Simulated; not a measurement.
ZrNH6O3F: molecular dynamics (part 1 of 4)

- system: ZrNH6O3F
- method: RKS B3LYP/def2-SVP

It belongs to a series of runs on one base structure; here: dynamics from the highest image of the converged band. Figures and captions count atoms from 1; the log counts them from 0 in places.

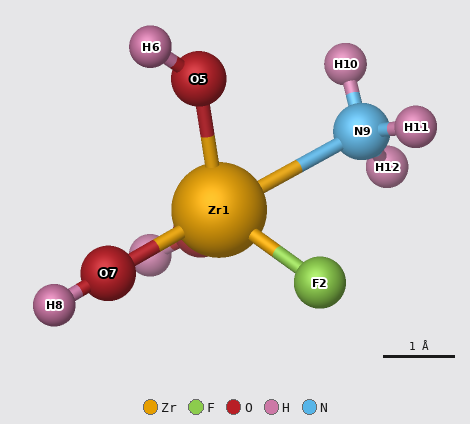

Fig. 1: The structure as given in the input (ball-and-stick view, seen at a tilt; atoms are numbered from 1 in the order of the input). Sticks mark near contacts. Bond lengths as drawn: F–Zr 1.95 Å, H–N 1.02 Å, H–O 0.96 Å, N–Zr 2.47 Å and O–Zr 1.94 to 1.98 Å.

## Input
```yaml
crystal:
  periodic: [false, false, false]
  atoms:
    - { symbol: Zr, position_ang: [-0.014062, 0.014072, 0.30189] }
    - { symbol: F, position_ang: [-0.449189, -0.049999, 2.205283] }
    - { symbol: O, position_ang: [1.844788, -0.441202, -0.210932] }
    - { symbol: H, position_ang: [2.240884, -1.150195, -0.726809] }
    - { symbol: O, position_ang: [-0.869452, 1.444257, -0.765855] }
    - { symbol: H, position_ang: [-1.549014, 1.480207, -1.445436] }
    - { symbol: O, position_ang: [-0.97007, -1.55159, -0.331221] }
    - { symbol: H, position_ang: [-1.450111, -2.32469, -0.628855] }
    - { symbol: "N", position_ang: [1.202737, 1.990987, 1.143999] }
    - { symbol: H, position_ang: [1.35546, 2.655827, 0.382698] }
    - { symbol: H, position_ang: [0.70291, 2.482903, 1.887704] }
    - { symbol: H, position_ang: [2.120317, 1.729223, 1.510033] }
basis:
  gaussian: { orbitals: def2-SVP }
hamiltonian:
  xc: b3lyp
md:
  timestep: 0.5
  n_steps: 200
  ensemble: nve
  temperature: 300.0
  initial_velocities: maxwell_boltzmann
  seed: 5786
```

Run as:
```bash
dft run input.yaml --threads 4 --pin off --max-ram 5120MiB --backend cpu --events-out ev --progress --plain --runs-dir out
```

## Output
```
Engine: dft, aarch64-unknown-linux-gnu
Functional definition: B3LYP
  parameter a0 = 0.2
  parameter ax = 0.72
  parameter ac = 0.81
  exchange = (1 - a0 - ax)*slater_x + ax*b88_x + a0*exact_x
  correlation = (1 - ac)*vwn_rpa_c + ac*lyp_c
1398 factors; integrals over basis functions are off by at most 2.5e-4 eV
mean field evaluation 1: about -11705.6494 eV, gradient 1.1e2 eV
mean field evaluation 2: about -11625.3020 eV, gradient 2.3e2 eV
mean field evaluation 4: about -11726.6939 eV, gradient 1.3e1 eV
mean field evaluation 8: about -11727.0315 eV, gradient 2.7e-1 eV
mean field evaluation 16: about -11727.0317 eV, gradient 4.0e-5 eV
mean field -11727.03165433 eV, -430.9604644290 hartree, gradient 4.0e-5 eV, S^2 0.000000; 0 other end points of the search recorded, 0 dependent functions left out
the calculation of the forces begins
reference -11727.03202671 eV, -430.9604781137 hartree; 29, 29 occupied and 102, 102 virtual orbitals, 1398 factors
md step     0: t =     0.00 fs  T =   300.0 K  F+E_penalty+E_count = -11727.03165433 eV  E_kin = 0.387780 eV  conserved = -11726.64387433 eV  (28 SCF iters)
these checks for a lower state are left out or cut short: starts, cluster_reference, orbital_swaps, neighbouring_geometries, increment
1398 factors; integrals over basis functions are off by at most 2.4e-4 eV
mean field -11727.02129373 eV, -430.9600836839 hartree, gradient 9.9e-6 eV, S^2 0.000000; 0 other end points of the search recorded, 0 dependent functions left out
the calculation of the forces begins
reference -11727.02166617 eV, -430.9600973711 hartree; 29, 29 occupied and 102, 102 virtual orbitals, 1398 factors
md step     1: t =     0.50 fs  T =   292.3 K  F+E_penalty+E_count = -11727.02129373 eV  E_kin = 0.377776 eV  conserved = -11726.64351812 eV  (33 SCF iters)
[... from here on the SCF iterations and repeated set-up lines of each step are left out, up to the last step ...]
md step     2: t =     1.00 fs  T =   271.8 K  F+E_penalty+E_count = -11726.99402805 eV  E_kin = 0.351325 eV  conserved = -11726.64270336 eV  (33 SCF iters)
md step     3: t =     1.50 fs  T =   248.0 K  F+E_penalty+E_count = -11726.96241811 eV  E_kin = 0.320604 eV  conserved = -11726.64181437 eV  (33 SCF iters)
md step     4: t =     2.00 fs  T =   231.3 K  F+E_penalty+E_count = -11726.94027662 eV  E_kin = 0.299037 eV  conserved = -11726.64123918 eV  (33 SCF iters)
md step     5: t =     2.50 fs  T =   228.5 K  F+E_penalty+E_count = -11726.93656120 eV  E_kin = 0.295336 eV  conserved = -11726.64122503 eV  (33 SCF iters)
md step     6: t =     3.00 fs  T =   239.6 K  F+E_penalty+E_count = -11726.95149960 eV  E_kin = 0.309724 eV  conserved = -11726.64177584 eV  (33 SCF iters)
md step     7: t =     3.50 fs  T =   258.3 K  F+E_penalty+E_count = -11726.97652882 eV  E_kin = 0.333878 eV  conserved = -11726.64265095 eV  (33 SCF iters)
md step     8: t =     4.00 fs  T =   274.3 K  F+E_penalty+E_count = -11726.99805853 eV  E_kin = 0.354591 eV  conserved = -11726.64346730 eV  (33 SCF iters)
md step     9: t =     4.50 fs  T =   278.2 K  F+E_penalty+E_count = -11727.00350265 eV  E_kin = 0.359663 eV  conserved = -11726.64383988 eV  (33 SCF iters)
md step    10: t =     5.00 fs  T =   266.0 K  F+E_penalty+E_count = -11726.98731784 eV  E_kin = 0.343786 eV  conserved = -11726.64353168 eV  (33 SCF iters)
md step    11: t =     5.50 fs  T =   241.3 K  F+E_penalty+E_count = -11726.95454469 eV  E_kin = 0.311920 eV  conserved = -11726.64262518 eV  (33 SCF iters)
md step    12: t =     6.00 fs  T =   214.8 K  F+E_penalty+E_count = -11726.91927150 eV  E_kin = 0.277672 eV  conserved = -11726.64159949 eV  (33 SCF iters)
md step    13: t =     6.50 fs  T =   198.1 K  F+E_penalty+E_count = -11726.89719700 eV  E_kin = 0.256107 eV  conserved = -11726.64108963 eV  (33 SCF iters)
md step    14: t =     7.00 fs  T =   197.1 K  F+E_penalty+E_count = -11726.89613522 eV  E_kin = 0.254746 eV  conserved = -11726.64138873 eV  (33 SCF iters)
md step    15: t =     7.50 fs  T =   208.4 K  F+E_penalty+E_count = -11726.91164417 eV  E_kin = 0.269432 eV  conserved = -11726.64221173 eV  (33 SCF iters)
md step    16: t =     8.00 fs  T =   222.9 K  F+E_penalty+E_count = -11726.93111163 eV  E_kin = 0.288104 eV  conserved = -11726.64300722 eV  (33 SCF iters)
md step    17: t =     8.50 fs  T =   231.0 K  F+E_penalty+E_count = -11726.94198590 eV  E_kin = 0.298583 eV  conserved = -11726.64340255 eV  (30 SCF iters)
md step    18: t =     9.00 fs  T =   227.7 K  F+E_penalty+E_count = -11726.93769863 eV  E_kin = 0.294364 eV  conserved = -11726.64333453 eV  (33 SCF iters)
md step    19: t =     9.50 fs  T =   213.6 K  F+E_penalty+E_count = -11726.91900462 eV  E_kin = 0.276083 eV  conserved = -11726.64292153 eV  (33 SCF iters)
md step    20: t =    10.00 fs  T =   193.4 K  F+E_penalty+E_count = -11726.89231318 eV  E_kin = 0.249980 eV  conserved = -11726.64233280 eV  (33 SCF iters)
md step    21: t =    10.50 fs  T =   174.2 K  F+E_penalty+E_count = -11726.86693078 eV  E_kin = 0.225170 eV  conserved = -11726.64176060 eV  (33 SCF iters)
md step    22: t =    11.00 fs  T =   162.8 K  F+E_penalty+E_count = -11726.85185015 eV  E_kin = 0.210426 eV  conserved = -11726.64142459 eV  (34 SCF iters)
md step    23: t =    11.50 fs  T =   163.0 K  F+E_penalty+E_count = -11726.85223263 eV  E_kin = 0.210716 eV  conserved = -11726.64151652 eV  (33 SCF iters)
md step    24: t =    12.00 fs  T =   173.7 K  F+E_penalty+E_count = -11726.86653290 eV  E_kin = 0.224462 eV  conserved = -11726.64207115 eV  (33 SCF iters)
md step    25: t =    12.50 fs  T =   188.2 K  F+E_penalty+E_count = -11726.88617114 eV  E_kin = 0.243308 eV  conserved = -11726.64286283 eV  (33 SCF iters)
md step    26: t =    13.00 fs  T =   197.8 K  F+E_penalty+E_count = -11726.89915819 eV  E_kin = 0.255699 eV  conserved = -11726.64345869 eV  (33 SCF iters)
md step    27: t =    13.50 fs  T =   195.9 K  F+E_penalty+E_count = -11726.89670884 eV  E_kin = 0.253246 eV  conserved = -11726.64346279 eV  (33 SCF iters)
md step    28: t =    14.00 fs  T =   182.8 K  F+E_penalty+E_count = -11726.87906665 eV  E_kin = 0.236233 eV  conserved = -11726.64283356 eV  (33 SCF iters)
md step    29: t =    14.50 fs  T =   165.5 K  F+E_penalty+E_count = -11726.85590202 eV  E_kin = 0.213902 eV  conserved = -11726.64200032 eV  (33 SCF iters)
md step    30: t =    15.00 fs  T =   153.4 K  F+E_penalty+E_count = -11726.83982202 eV  E_kin = 0.198266 eV  conserved = -11726.64155562 eV  (33 SCF iters)
md step    31: t =    15.50 fs  T =   151.6 K  F+E_penalty+E_count = -11726.83763424 eV  E_kin = 0.195900 eV  conserved = -11726.64173472 eV  (33 SCF iters)
md step    32: t =    16.00 fs  T =   158.2 K  F+E_penalty+E_count = -11726.84678628 eV  E_kin = 0.204525 eV  conserved = -11726.64226093 eV  (33 SCF iters)
md step    33: t =    16.50 fs  T =   167.5 K  F+E_penalty+E_count = -11726.85924015 eV  E_kin = 0.216539 eV  conserved = -11726.64270161 eV  (33 SCF iters)
md step    34: t =    17.00 fs  T =   174.1 K  F+E_penalty+E_count = -11726.86788858 eV  E_kin = 0.225045 eV  conserved = -11726.64284383 eV  (33 SCF iters)
md step    35: t =    17.50 fs  T =   175.8 K  F+E_penalty+E_count = -11726.87002905 eV  E_kin = 0.227293 eV  conserved = -11726.64273639 eV  (33 SCF iters)
md step    36: t =    18.00 fs  T =   173.6 K  F+E_penalty+E_count = -11726.86693586 eV  E_kin = 0.224408 eV  conserved = -11726.64252822 eV  (30 SCF iters)
md step    37: t =    18.50 fs  T =   169.7 K  F+E_penalty+E_count = -11726.86171193 eV  E_kin = 0.219379 eV  conserved = -11726.64233298 eV  (33 SCF iters)
md step    38: t =    19.00 fs  T =   166.5 K  F+E_penalty+E_count = -11726.85747448 eV  E_kin = 0.215278 eV  conserved = -11726.64219606 eV  (33 SCF iters)
md step    39: t =    19.50 fs  T =   165.8 K  F+E_penalty+E_count = -11726.85649690 eV  E_kin = 0.214366 eV  conserved = -11726.64213056 eV  (33 SCF iters)
md step    40: t =    20.00 fs  T =   168.4 K  F+E_penalty+E_count = -11726.85987348 eV  E_kin = 0.217712 eV  conserved = -11726.64216163 eV  (33 SCF iters)
md step    41: t =    20.50 fs  T =   173.9 K  F+E_penalty+E_count = -11726.86710616 eV  E_kin = 0.224780 eV  conserved = -11726.64232579 eV  (33 SCF iters)
md step    42: t =    21.00 fs  T =   180.3 K  F+E_penalty+E_count = -11726.87567738 eV  E_kin = 0.233078 eV  conserved = -11726.64259971 eV  (33 SCF iters)
md step    43: t =    21.50 fs  T =   184.7 K  F+E_penalty+E_count = -11726.88160453 eV  E_kin = 0.238775 eV  conserved = -11726.64282927 eV  (33 SCF iters)
md step    44: t =    22.00 fs  T =   184.9 K  F+E_penalty+E_count = -11726.88182576 eV  E_kin = 0.239025 eV  conserved = -11726.64280027 eV  (33 SCF iters)
md step    45: t =    22.50 fs  T =   181.6 K  F+E_penalty+E_count = -11726.87720212 eV  E_kin = 0.234728 eV  conserved = -11726.64247398 eV  (33 SCF iters)
md step    46: t =    23.00 fs  T =   178.5 K  F+E_penalty+E_count = -11726.87279451 eV  E_kin = 0.230666 eV  conserved = -11726.64212850 eV  (33 SCF iters)
md step    47: t =    23.50 fs  T =   179.2 K  F+E_penalty+E_count = -11726.87369249 eV  E_kin = 0.231574 eV  conserved = -11726.64211822 eV  (33 SCF iters)
md step    48: t =    24.00 fs  T =   183.7 K  F+E_penalty+E_count = -11726.87994940 eV  E_kin = 0.237480 eV  conserved = -11726.64246906 eV  (33 SCF iters)
md step    49: t =    24.50 fs  T =   188.3 K  F+E_penalty+E_count = -11726.88622993 eV  E_kin = 0.243380 eV  conserved = -11726.64285009 eV  (33 SCF iters)
md step    50: t =    25.00 fs  T =   188.5 K  F+E_penalty+E_count = -11726.88658556 eV  E_kin = 0.243644 eV  conserved = -11726.64294134 eV  (33 SCF iters)
md step    51: t =    25.50 fs  T =   183.0 K  F+E_penalty+E_count = -11726.87925886 eV  E_kin = 0.236557 eV  conserved = -11726.64270143 eV  (33 SCF iters)
md step    52: t =    26.00 fs  T =   174.2 K  F+E_penalty+E_count = -11726.86753924 eV  E_kin = 0.225228 eV  conserved = -11726.64231088 eV  (33 SCF iters)
md step    53: t =    26.50 fs  T =   166.5 K  F+E_penalty+E_count = -11726.85720148 eV  E_kin = 0.215213 eV  conserved = -11726.64198830 eV  (34 SCF iters)
md step    54: t =    27.00 fs  T =   163.5 K  F+E_penalty+E_count = -11726.85315546 eV  E_kin = 0.211281 eV  conserved = -11726.64187452 eV  (33 SCF iters)
md step    55: t =    27.50 fs  T =   166.5 K  F+E_penalty+E_count = -11726.85716698 eV  E_kin = 0.215160 eV  conserved = -11726.64200717 eV  (30 SCF iters)
md step    56: t =    28.00 fs  T =   174.0 K  F+E_penalty+E_count = -11726.86718640 eV  E_kin = 0.224851 eV  conserved = -11726.64233511 eV  (33 SCF iters)
md step    57: t =    28.50 fs  T =   182.1 K  F+E_penalty+E_count = -11726.87814077 eV  E_kin = 0.235403 eV  conserved = -11726.64273786 eV  (33 SCF iters)
md step    58: t =    29.00 fs  T =   186.3 K  F+E_penalty+E_count = -11726.88386369 eV  E_kin = 0.240811 eV  conserved = -11726.64305260 eV  (33 SCF iters)
md step    59: t =    29.50 fs  T =   183.0 K  F+E_penalty+E_count = -11726.87970256 eV  E_kin = 0.236588 eV  conserved = -11726.64311481 eV  (33 SCF iters)
md step    60: t =    30.00 fs  T =   172.0 K  F+E_penalty+E_count = -11726.86509044 eV  E_kin = 0.222265 eV  conserved = -11726.64282538 eV  (33 SCF iters)
md step    61: t =    30.50 fs  T =   156.8 K  F+E_penalty+E_count = -11726.84495741 eV  E_kin = 0.202708 eV  conserved = -11726.64224915 eV  (33 SCF iters)
md step    62: t =    31.00 fs  T =   144.5 K  F+E_penalty+E_count = -11726.82848639 eV  E_kin = 0.186801 eV  conserved = -11726.64168499 eV  (33 SCF iters)
md step    63: t =    31.50 fs  T =   141.4 K  F+E_penalty+E_count = -11726.82436740 eV  E_kin = 0.182815 eV  conserved = -11726.64155256 eV  (33 SCF iters)
md step    64: t =    32.00 fs  T =   148.9 K  F+E_penalty+E_count = -11726.83453816 eV  E_kin = 0.192501 eV  conserved = -11726.64203688 eV  (33 SCF iters)
md step    65: t =    32.50 fs  T =   161.5 K  F+E_penalty+E_count = -11726.85157908 eV  E_kin = 0.208740 eV  conserved = -11726.64283958 eV  (33 SCF iters)
md step    66: t =    33.00 fs  T =   170.0 K  F+E_penalty+E_count = -11726.86316371 eV  E_kin = 0.219756 eV  conserved = -11726.64340765 eV  (33 SCF iters)
md step    67: t =    33.50 fs  T =   167.8 K  F+E_penalty+E_count = -11726.86027447 eV  E_kin = 0.216869 eV  conserved = -11726.64340498 eV  (33 SCF iters)
md step    68: t =    34.00 fs  T =   154.4 K  F+E_penalty+E_count = -11726.84243283 eV  E_kin = 0.199528 eV  conserved = -11726.64290515 eV  (33 SCF iters)
md step    69: t =    34.50 fs  T =   135.1 K  F+E_penalty+E_count = -11726.81690544 eV  E_kin = 0.174682 eV  conserved = -11726.64222392 eV  (33 SCF iters)
md step    70: t =    35.00 fs  T =   117.9 K  F+E_penalty+E_count = -11726.79405434 eV  E_kin = 0.152381 eV  conserved = -11726.64167380 eV  (33 SCF iters)
md step    71: t =    35.50 fs  T =   109.1 K  F+E_penalty+E_count = -11726.78245000 eV  E_kin = 0.141010 eV  conserved = -11726.64143979 eV  (33 SCF iters)
md step    72: t =    36.00 fs  T =   111.6 K  F+E_penalty+E_count = -11726.78580453 eV  E_kin = 0.144230 eV  conserved = -11726.64157471 eV  (33 SCF iters)
md step    73: t =    36.50 fs  T =   123.8 K  F+E_penalty+E_count = -11726.80201267 eV  E_kin = 0.159983 eV  conserved = -11726.64202994 eV  (33 SCF iters)
md step    74: t =    37.00 fs  T =   140.2 K  F+E_penalty+E_count = -11726.82392221 eV  E_kin = 0.181253 eV  conserved = -11726.64266932 eV  (30 SCF iters)
md step    75: t =    37.50 fs  T =   153.4 K  F+E_penalty+E_count = -11726.84160308 eV  E_kin = 0.198337 eV  conserved = -11726.64326651 eV  (33 SCF iters)
md step    76: t =    38.00 fs  T =   156.7 K  F+E_penalty+E_count = -11726.84604287 eV  E_kin = 0.202512 eV  conserved = -11726.64353112 eV  (33 SCF iters)
md step    77: t =    38.50 fs  T =   147.3 K  F+E_penalty+E_count = -11726.83367756 eV  E_kin = 0.190451 eV  conserved = -11726.64322670 eV  (33 SCF iters)
md step    78: t =    39.00 fs  T =   129.5 K  F+E_penalty+E_count = -11726.80979831 eV  E_kin = 0.167413 eV  conserved = -11726.64238578 eV  (33 SCF iters)
md step    79: t =    39.50 fs  T =   113.1 K  F+E_penalty+E_count = -11726.78766184 eV  E_kin = 0.146208 eV  conserved = -11726.64145401 eV  (33 SCF iters)
md step    80: t =    40.00 fs  T =   108.6 K  F+E_penalty+E_count = -11726.78151261 eV  E_kin = 0.140430 eV  conserved = -11726.64108294 eV  (33 SCF iters)
md step    81: t =    40.50 fs  T =   120.2 K  F+E_penalty+E_count = -11726.79690239 eV  E_kin = 0.155316 eV  conserved = -11726.64158600 eV  (33 SCF iters)
md step    82: t =    41.00 fs  T =   142.0 K  F+E_penalty+E_count = -11726.82615915 eV  E_kin = 0.183545 eV  conserved = -11726.64261442 eV  (33 SCF iters)
md step    83: t =    41.50 fs  T =   162.5 K  F+E_penalty+E_count = -11726.85351736 eV  E_kin = 0.210046 eV  conserved = -11726.64347100 eV  (33 SCF iters)
md step    84: t =    42.00 fs  T =   171.6 K  F+E_penalty+E_count = -11726.86548949 eV  E_kin = 0.221805 eV  conserved = -11726.64368487 eV  (33 SCF iters)
md step    85: t =    42.50 fs  T =   166.3 K  F+E_penalty+E_count = -11726.85818924 eV  E_kin = 0.214934 eV  conserved = -11726.64325523 eV  (34 SCF iters)
md step    86: t =    43.00 fs  T =   151.0 K  F+E_penalty+E_count = -11726.83771323 eV  E_kin = 0.195212 eV  conserved = -11726.64250145 eV  (33 SCF iters)
md step    87: t =    43.50 fs  T =   134.4 K  F+E_penalty+E_count = -11726.81546986 eV  E_kin = 0.173669 eV  conserved = -11726.64180102 eV  (33 SCF iters)
md step    88: t =    44.00 fs  T =   124.5 K  F+E_penalty+E_count = -11726.80233573 eV  E_kin = 0.160920 eV  conserved = -11726.64141601 eV  (33 SCF iters)
md step    89: t =    44.50 fs  T =   126.1 K  F+E_penalty+E_count = -11726.80440736 eV  E_kin = 0.162960 eV  conserved = -11726.64144687 eV  (34 SCF iters)
md step    90: t =    45.00 fs  T =   138.8 K  F+E_penalty+E_count = -11726.82126917 eV  E_kin = 0.179413 eV  conserved = -11726.64185593 eV  (33 SCF iters)
md step    91: t =    45.50 fs  T =   157.8 K  F+E_penalty+E_count = -11726.84653105 eV  E_kin = 0.204028 eV  conserved = -11726.64250294 eV  (33 SCF iters)
md step    92: t =    46.00 fs  T =   175.6 K  F+E_penalty+E_count = -11726.87012513 eV  E_kin = 0.226965 eV  conserved = -11726.64315989 eV  (33 SCF iters)
md step    93: t =    46.50 fs  T =   184.5 K  F+E_penalty+E_count = -11726.88204204 eV  E_kin = 0.238509 eV  conserved = -11726.64353316 eV  (29 SCF iters)
md step    94: t =    47.00 fs  T =   180.7 K  F+E_penalty+E_count = -11726.87695400 eV  E_kin = 0.233587 eV  conserved = -11726.64336711 eV  (33 SCF iters)
md step    95: t =    47.50 fs  T =   166.6 K  F+E_penalty+E_count = -11726.85796266 eV  E_kin = 0.215312 eV  conserved = -11726.64265066 eV  (33 SCF iters)
md step    96: t =    48.00 fs  T =   150.6 K  F+E_penalty+E_count = -11726.83641093 eV  E_kin = 0.194645 eV  conserved = -11726.64176589 eV  (33 SCF iters)
md step    97: t =    48.50 fs  T =   142.8 K  F+E_penalty+E_count = -11726.82588802 eV  E_kin = 0.184585 eV  conserved = -11726.64130260 eV  (33 SCF iters)
md step    98: t =    49.00 fs  T =   148.4 K  F+E_penalty+E_count = -11726.83343396 eV  E_kin = 0.191859 eV  conserved = -11726.64157491 eV  (33 SCF iters)
md step    99: t =    49.50 fs  T =   164.4 K  F+E_penalty+E_count = -11726.85490379 eV  E_kin = 0.212551 eV  conserved = -11726.64235272 eV  (33 SCF iters)
md step   100: t =    50.00 fs  T =   181.9 K  F+E_penalty+E_count = -11726.87830062 eV  E_kin = 0.235187 eV  conserved = -11726.64311354 eV  (33 SCF iters)
md step   101: t =    50.50 fs  T =   192.0 K  F+E_penalty+E_count = -11726.89160836 eV  E_kin = 0.248149 eV  conserved = -11726.64345983 eV  (33 SCF iters)
md step   102: t =    51.00 fs  T =   190.1 K  F+E_penalty+E_count = -11726.88903856 eV  E_kin = 0.245745 eV  conserved = -11726.64329403 eV  (33 SCF iters)
md step   103: t =    51.50 fs  T =   178.0 K  F+E_penalty+E_count = -11726.87279315 eV  E_kin = 0.230034 eV  conserved = -11726.64275928 eV  (33 SCF iters)
md step   104: t =    52.00 fs  T =   161.6 K  F+E_penalty+E_count = -11726.85097146 eV  E_kin = 0.208852 eV  conserved = -11726.64211912 eV  (34 SCF iters)
md step   105: t =    52.50 fs  T =   148.4 K  F+E_penalty+E_count = -11726.83345515 eV  E_kin = 0.191807 eV  conserved = -11726.64164816 eV  (33 SCF iters)
```

Timing: the B3LYP/def2-SVP dynamics run behind this (12 atoms in its input) took 9.3 min of wall time on 4 threads of Arm Neoverse V1, with a peak memory of 0.35 GiB. The host was shared, and the program was a development build.
